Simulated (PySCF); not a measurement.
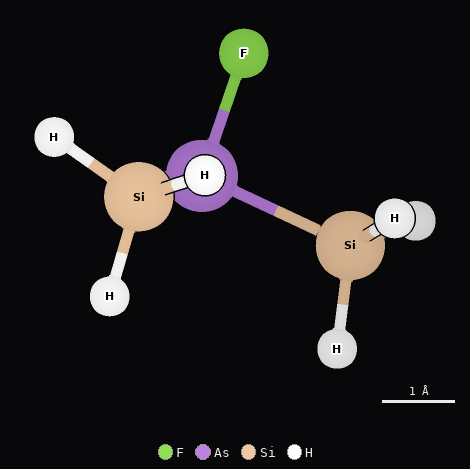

The starting structure (ball-and-stick view, seen at a tilt). Bond lengths as drawn: As–F 1.85 Å, As–Si 2.34 Å and H–Si 1.47 Å.

# Run report: Si₂AsH₆F, geometry relaxation

The run: geometry relaxation of Si₂AsH₆F. Method and program: PBE0-D3(BJ)/def2-SVP geometry optimisation, gas phase (PySCF 2.14.0).

**Input**
```
{"job": {"xc": "PBE0", "basis": "def2-SVP", "d3": "d3bj", "grid": 2, "kind": "geom"}, "charge": 0, "multiplicity": 1}
F      2.105725     0.696460    -0.720128
As     1.004951    -0.788735    -0.600819
Si     0.480028    -0.444699     1.652742
Si    -0.852103     0.284289    -1.533594
H     -0.003245     0.904962     1.962637
H     -0.569832    -1.404253     2.014234
H      1.655093    -0.715520     2.487727
H     -0.618697     0.537612    -2.959358
H     -1.996631    -0.625855    -1.410290
H     -1.205290     1.555740    -0.893150
```

The first line tells a small driver script what to run in PySCF; the rest is the geometry in Å.

Launch command:
```bash
OMP_NUM_THREADS=1 python <driver script> task.json out
```

**What the program printed**
```
step   0  E = -2917.16755757  max force = 0.025737
step   1  E = -2917.17008677  max force = 0.024535
step   2  E = -2917.17187579  max force = 0.008486
step   3  E = -2917.17215447  max force = 0.002132
step   4  E = -2917.17222844  max force = 0.000932
step   5  E = -2917.17226601  max force = 0.000906
step   6  E = -2917.17227773  max force = 0.000313
optimisation converged
```

**Trajectory as extended XYZ (Å, eV, eV/Å), 7 frames, from step=0 to step=6**
```
10
Properties=species:S:1:pos:R:3:forces:R:3 step=0 energy=-79380.17249
F     2.1057    0.6965   -0.7201   -0.8479  -1.0341   0.1068
As    1.0050   -0.7887   -0.6008    1.3235   0.6768  -0.3898
Si    0.4800   -0.4447    1.6527   -0.0877   0.1735   0.1004
Si   -0.8521    0.2843   -1.5336   -0.1082   0.1871   0.0589
H    -0.0032    0.9050    1.9626   -0.1523   0.5043  -0.0029
H    -0.5698   -1.4042    2.0142   -0.4000  -0.4153   0.0526
H     1.6551   -0.7155    2.4877    0.4714  -0.1209   0.1544
H    -0.6187    0.5376   -2.9594    0.2135   0.0209  -0.4605
H    -1.9966   -0.6259   -1.4103   -0.3848  -0.4260   0.0825
H    -1.2053    1.5557   -0.8931   -0.0274   0.4337   0.2977
10
Properties=species:S:1:pos:R:3:forces:R:3 step=1 energy=-79380.24132
F     1.8835    0.8246   -0.6897    0.9152   1.2617  -0.1137
As    1.1333   -0.7421   -0.6399   -0.7739  -0.9852   0.0966
Si    0.4904   -0.4331    1.6329   -0.0097  -0.1514   0.0081
Si   -0.8630    0.2314   -1.5033   -0.0498  -0.1789  -0.0306
H    -0.0425    0.9407    1.8663    0.0015   0.0040  -0.0209
H    -0.5434   -1.4552    1.9858    0.0078   0.0000   0.0298
H     1.7157   -0.6510    2.4580   -0.0327   0.0244   0.0435
H    -0.5933    0.5153   -2.9442   -0.0476   0.0256   0.0070
H    -1.9994   -0.7325   -1.3786   -0.0234   0.0144  -0.0267
H    -1.1814    1.5017   -0.7874    0.0127  -0.0148   0.0069
10
Properties=species:S:1:pos:R:3:forces:R:3 step=2 energy=-79380.29000
F     1.9983    0.8594   -0.7166   -0.2454  -0.4364   0.0478
As    1.1327   -0.7264   -0.6391    0.1462   0.3683  -0.0223
Si    0.4853   -0.4398    1.6394    0.0633   0.0531  -0.0103
Si   -0.8770    0.2236   -1.5072    0.0659   0.0516  -0.0136
H    -0.0411    0.9367    1.8718   -0.0144  -0.0013   0.0044
H    -0.5572   -1.4549    1.9870    0.0099  -0.0120  -0.0393
H     1.6968   -0.6630    2.4826   -0.0186   0.0033   0.0078
H    -0.6285    0.5131   -2.9502   -0.0247   0.0007   0.0042
H    -2.0126   -0.7411   -1.3776    0.0418  -0.0290   0.0184
H    -1.1967    1.4922   -0.7902   -0.0240   0.0016   0.0030
10
Properties=species:S:1:pos:R:3:forces:R:3 step=3 energy=-79380.29758
F     1.9953    0.8422   -0.7125   -0.0256  -0.1097   0.0081
As    1.1340   -0.7273   -0.6410    0.0065   0.0993  -0.0043
Si    0.4869   -0.4343    1.6343    0.0185   0.0180  -0.0074
Si   -0.8725    0.2276   -1.5039    0.0252   0.0177   0.0008
H    -0.0457    0.9403    1.8649   -0.0070  -0.0022   0.0039
H    -0.5556   -1.4531    1.9693    0.0020  -0.0112  -0.0147
H     1.6919   -0.6575    2.4860   -0.0069   0.0055   0.0065
H    -0.6373    0.5197   -2.9482   -0.0139   0.0050   0.0006
H    -1.9961   -0.7492   -1.3672    0.0162  -0.0228   0.0091
H    -1.2009    1.4915   -0.7818   -0.0150   0.0002  -0.0026
10
Properties=species:S:1:pos:R:3:forces:R:3 step=4 energy=-79380.29960
F     2.0124    0.8290   -0.7142    0.0479   0.0237  -0.0061
As    1.1371   -0.7249   -0.6434   -0.0335  -0.0197  -0.0003
Si    0.4864   -0.4292    1.6290   -0.0048   0.0023  -0.0013
Si   -0.8701    0.2310   -1.4993    0.0011   0.0050   0.0048
H    -0.0523    0.9433    1.8594   -0.0037  -0.0021   0.0051
H    -0.5565   -1.4521    1.9509    0.0012  -0.0054  -0.0038
H     1.6840   -0.6523    2.4906    0.0003   0.0049   0.0026
H    -0.6513    0.5263   -2.9455   -0.0053   0.0050  -0.0005
H    -1.9794   -0.7613   -1.3540    0.0068  -0.0134   0.0044
H    -1.2103    1.4900   -0.7736   -0.0100  -0.0002  -0.0048
10
Properties=species:S:1:pos:R:3:forces:R:3 step=5 energy=-79380.30062
F     2.0363    0.8187   -0.7188    0.0455   0.0466  -0.0076
As    1.1406   -0.7213   -0.6460   -0.0273  -0.0430   0.0005
Si    0.4850   -0.4243    1.6246   -0.0107  -0.0018   0.0016
Si   -0.8693    0.2341   -1.4949   -0.0070   0.0012   0.0037
H    -0.0597    0.9455    1.8570   -0.0020  -0.0018   0.0046
H    -0.5574   -1.4517    1.9346    0.0009  -0.0012   0.0011
H     1.6767   -0.6472    2.4944    0.0040   0.0033  -0.0011
H    -0.6662    0.5318   -2.9427    0.0007   0.0029  -0.0004
H    -1.9632   -0.7742   -1.3408    0.0013  -0.0054   0.0015
H    -1.2228    1.4884   -0.7675   -0.0054  -0.0008  -0.0038
10
Properties=species:S:1:pos:R:3:forces:R:3 step=6 energy=-79380.30094
F     2.0523    0.8136   -0.7231    0.0128   0.0160  -0.0030
As    1.1421   -0.7189   -0.6474   -0.0076  -0.0161   0.0009
Si    0.4842   -0.4214    1.6229   -0.0042  -0.0004   0.0011
Si   -0.8700    0.2356   -1.4927   -0.0034   0.0004   0.0004
H    -0.0648    0.9463    1.8583   -0.0016  -0.0010   0.0023
H    -0.5565   -1.4521    1.9278    0.0011   0.0001   0.0014
H     1.6744   -0.6428    2.4950    0.0033   0.0020  -0.0024
H    -0.6746    0.5346   -2.9413    0.0022   0.0008   0.0001
H    -1.9545   -0.7824   -1.3339   -0.0004  -0.0010   0.0000
H    -1.2329    1.4875   -0.7655   -0.0022  -0.0009  -0.0008
```

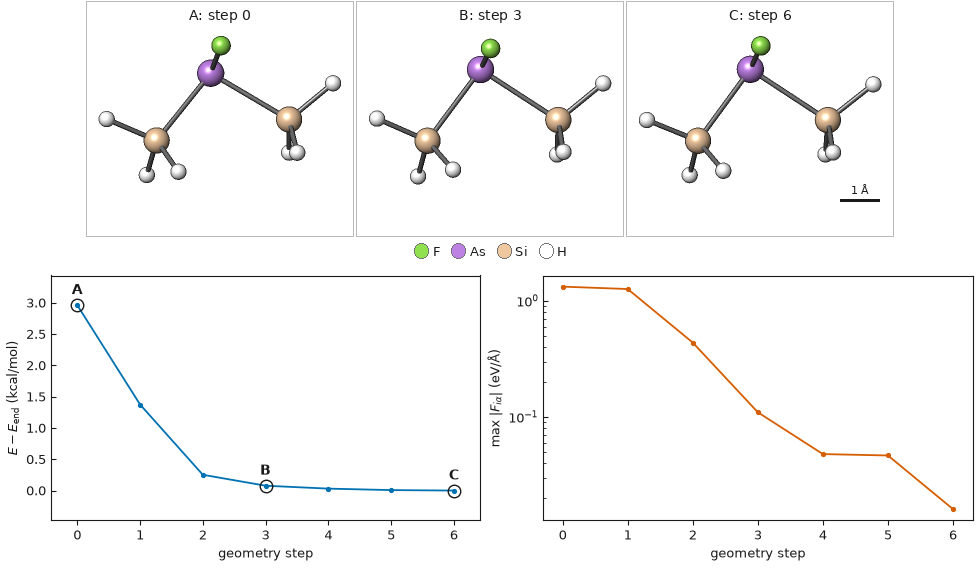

Frames of the relaxation (ball-and-stick view, seen at a tilt) above the curves, on which the letters mark them (steps are counted from 0).

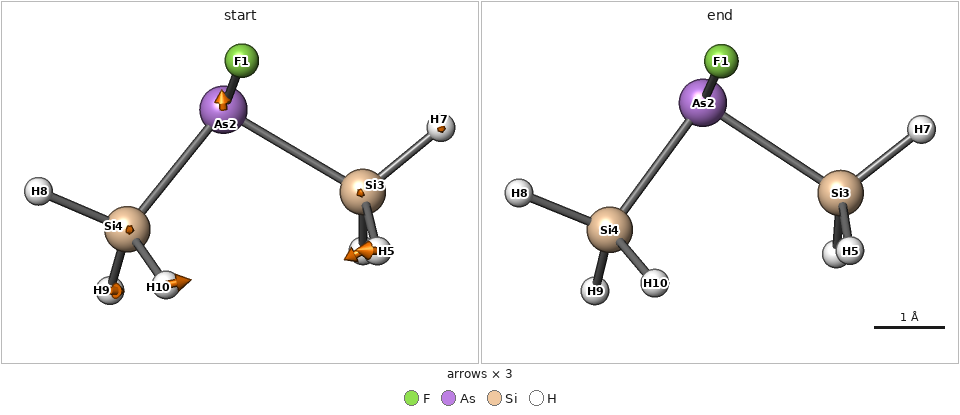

Before (left) and after (right) the relaxation, at one scale (ball-and-stick view, seen at a tilt). The orange arrows give the displacements, magnified 3 times. Over 6 geometry steps the energy falls by 2.96 kcal/mol. Largest force component: 1.3 eV/Å at the start, 0.016 eV/Å at the end. The largest moves after the best rigid fit, 0.13 Å, are those of H5 and H10. Largest moves by element: H 0.13 Å, As 0.10 Å, Si 0.04 Å, F 0.01 Å. Distances before and after: F1–As2 1.853 → 1.784 Å, As2–Si3 2.339 → 2.382 Å, Si3–H6 1.468 → 1.496 Å, Si3–H5 1.467 → 1.492 Å. Among the angles that change: Si3–As2–Si4 98.0° → 93.1°, As2–Si3–H5 114.4° → 111.5°, As2–Si4–H10 114.5° → 111.6°. (Atoms are counted from 1 in the order of the input.)

**Summary**

| quantity | value |
| --- | --- |
| outcome | converged |
| total energy | −2917.172278 hartree |
| dipole moment | 1.86 D |
| point group | Cs |
| hardware | 1 CPU thread, shared host |
| wall time | 84 s |
| peak memory | 0.6 GiB |
